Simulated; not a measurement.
# Work function of Au(110) under Mg

PBE-D3(BJ) in the unnamed code; the work function is that of the covered face.

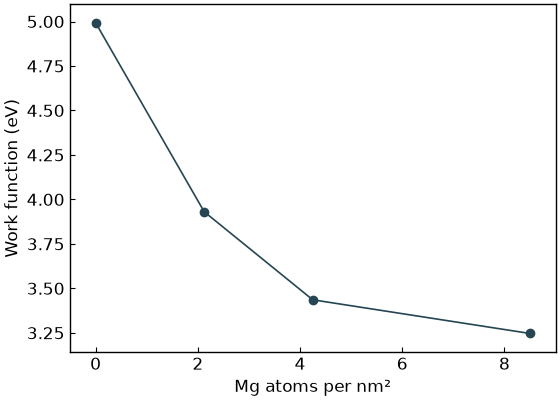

The clean face has 4.99 eV. With Mg the work function falls to 3.25 eV at 8.5 per nm², the densest layer that was run. The change per atom is largest for the thinnest layers; as the atoms come closer their dipoles weaken each other. Mg was placed in hollows in every run. Whether layers this dense form on the real surface, or with other sites, isn't tested.

Unless a measurement is named, the values are calculated.

Measured cost of this study's runs, whether or not they are used above (unnamed code, PBE-D3(BJ), cutoff 420 eV), all on 4 threads of Intel Xeon Platinum 8259CL at 2.50GHz (Skylake/Cascade Lake), shared host:

| run | formula | atoms | k-mesh | wall time |
| --- | --- | --- | --- | --- |
| relaxation of atoms | Au | 5 | 7×10×1 | 31 s |
| relaxation of atoms and DOS | MgAu20 | 21 | 4×5×1 | 9.1 min |
| relaxation of atoms and DOS | MgAu10 | 22 | 4×5×1 | 5.7 min |
| relaxation of atoms | MgAu5 | 6 | 7×10×1 | 86 s |
